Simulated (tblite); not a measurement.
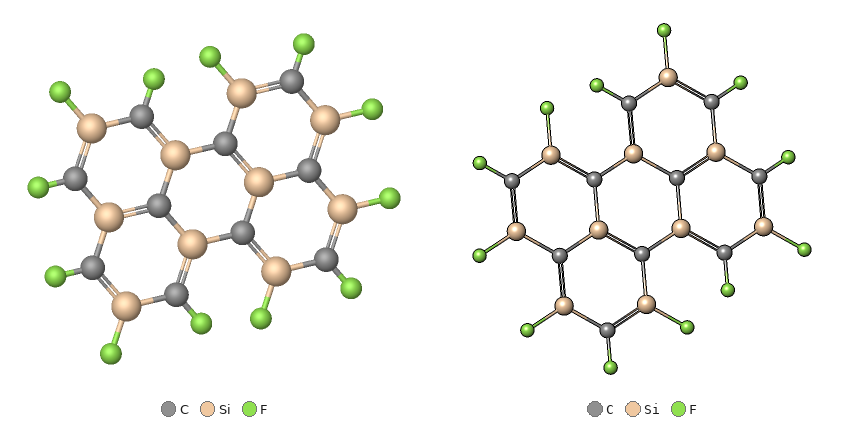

Both panels show the same species.

Geometry: a distorted geometry made from a computed force field structure, not a minimum.

What does the picture show?

It has 32 atoms: 10 carbon, 12 fluorine and 10 silicon (C₁₀F₁₂Si₁₀). As SMILES it reads `Fc1[si](F)c2[si](F)c(F)[si](F)c3[si]4c(F)[si](F)c(F)[si]5c(F)[si](F)c(F)[si](c54)c([si]1F)[si]23`. Independent rings (smallest set): 5 of 6 members, 5 of them aromatic. Among its groups: C–F bond. All atoms lie on one plane.

The GFN2-xTB geometry optimisation behind this (32 atoms in its input) took 4 s of wall time on 2 threads of Arm Neoverse N1, with a peak memory of 0.17 GiB. The host was shared with other jobs, which can slow a run.
